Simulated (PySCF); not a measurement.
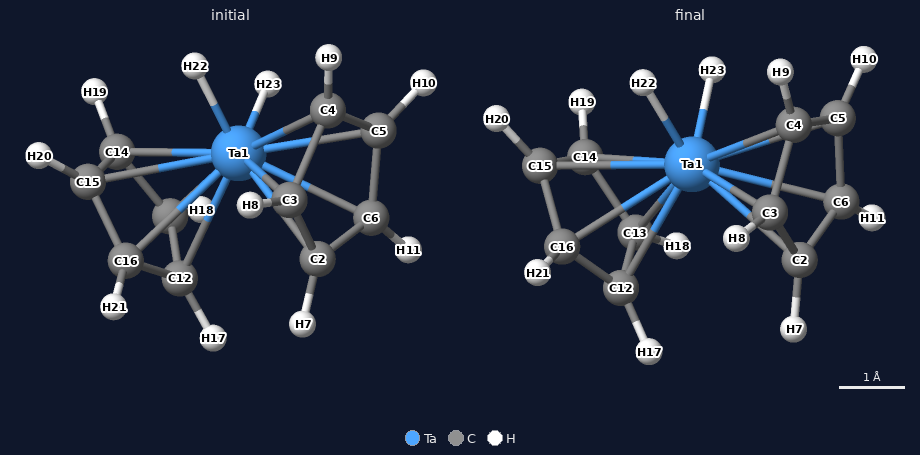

The structure of C₁₀H₁₂Ta (multiplicity 2) before (left) and after (right) a relaxation, at one scale.

Style: ball-and-stick. Shown at a tilt.

The start comes from GFN1-xTB. Its atoms were then displaced at random by about 0.03 Å.

These are results of PBE0-D3(BJ)/def2-SVP geometry optimisation, gas phase (PySCF 2.14.0, density-fitted response routines), not measurements. 

Q: Describe what moved and what it gained.

A: The relaxation stopped without meeting its thresholds, so the last structure isn't shown to be converged. The largest move after the best rigid fit is that of H21, 0.79 Å. By element the largest moves are H 0.79 Å, C 0.44 Å, Ta 0.27 Å. Among the contacts that change: Ta1–H23 1.580 → 1.770 Å, Ta1–C14 2.284 → 2.418 Å, C3–C4 1.553 → 1.423 Å, Ta1–H22 1.663 → 1.772 Å. Among the angles between lasting bonds that change: Ta1–C4–H9 134.2° → 120.9°, Ta1–C16–H21 129.7° → 120.7°, C4–C3–H8 118.0° → 125.9°. The energy falls by 1.912 eV in 40 geometry steps.

Run time: the PBE0-D3(BJ)/def2-SVP geometry optimisation behind this (23 atoms in its input) lasted 58 min of wall time on one thread of Intel Xeon Platinum 8259CL, with a peak memory of 1.8 GiB. The host was shared with other jobs, which can slow a run.
